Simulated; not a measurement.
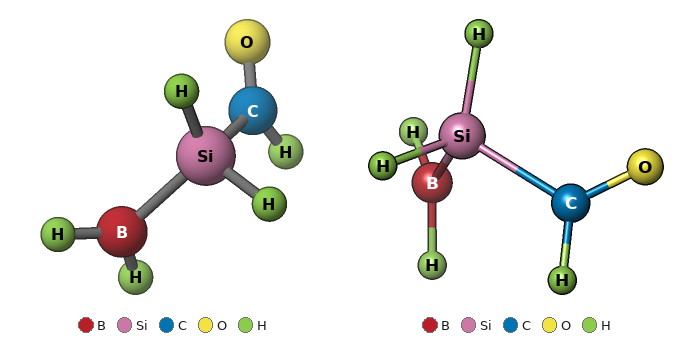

Two views of one molecule.

Computed geometry: PBE0-D4/def2-TZVP optimisation. No frequency run is at hand to confirm it as a minimum.

Describe the molecule.

It has 9 atoms: 1 carbon, 5 hydrogen, 1 boron, 1 oxygen and 1 silicon (CH₅BOSi). The point group is C1. Coordination: 1 B trigonal planar; 1 Si tetrahedral; 1 C trigonal planar.

Timing: the PBE0-D4/def2-TZVP run behind this (9 atoms in its input) took 98 s on 2 threads of Arm Neoverse V2. The host was shared, and the program was a development build.
